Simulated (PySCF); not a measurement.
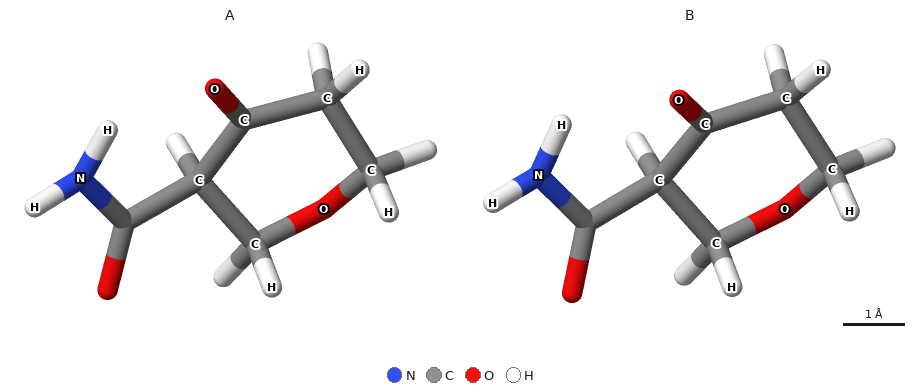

Two geometries of C₆H₉NO₃, drawn at one scale. One is the start of a relaxation, the other its converged end. The picture is a stick view, seen at a tilt.

Theory: PBE0-D3(BJ)/def2-SVP geometry optimisation, gas phase in PySCF. 

Q: Which geometry has the lower energy?

A: Structure A is the relaxed one. The start comes from GFN2-xTB. The largest move after the best rigid fit is that of an O atom, 0.24 Å. By element the largest moves are O 0.24 Å, H 0.19 Å, N 0.11 Å, C 0.09 Å. Among the contacts that change: C–H 1.101 → 1.109 Å, H–N 1.010 → 1.018 Å, C–C 1.545 → 1.539 Å, C–O 1.210 → 1.216 Å. Among the angles between lasting bonds that change: H–N–H 117.6° → 120.3°, C–C–C 115.4° → 117.8°, C–C–H 106.0° → 103.7°. After 8 geometry steps the energy has fallen by 1.24 kcal/mol. The largest force component goes from 0.7 to 0.019 eV/Å. The run took roughly 4 core-minutes on a shared host.
